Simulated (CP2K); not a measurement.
# Trimethylphosphine: C 1s absorption

Trimethylphosphine (C₃H₉P) as a free molecule: its C 1s excitations, computed by linear-response time-dependent DFT in CP2K (PBE with 45 % exact exchange, aug-cc-pVDZ basis) at a relaxed geometry; the core level is corrected by the GW2X method. Each line is drawn as a Gaussian of 0.6 eV full width. The dashed line marks the ionisation threshold.

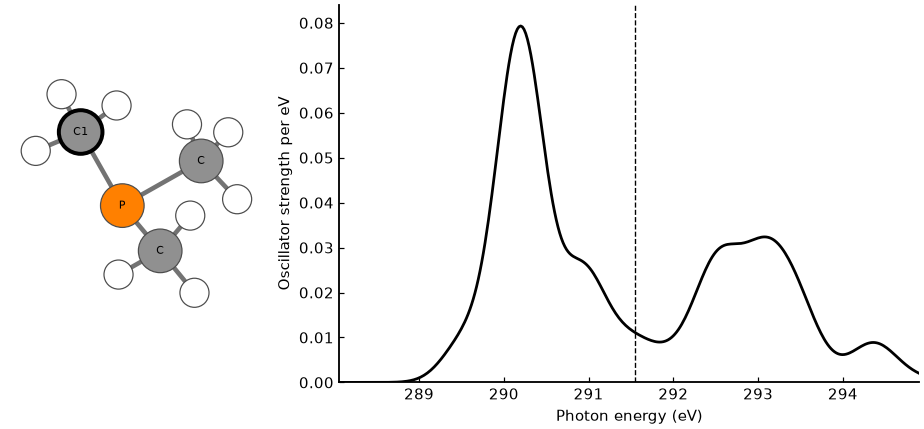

The first maximum lies at 290.2 eV, 1.4 eV below the threshold at 291.6 eV. C1 stands for three atoms with the same bonds; the curves are for one atom. C 1s lines computed in this way lie anywhere from about right to 2.5 eV too high, depending on the molecule; vibrations are left out. Lines above the threshold stand for a continuum and depend on the basis set.

The run (CP2K, core-level spectrum, PBEh(45%), all-electron, C3H9P, 13 atoms, basis aug-cc-pVDZ) took 15 s on 4 threads of Arm Neoverse V2, shared host.
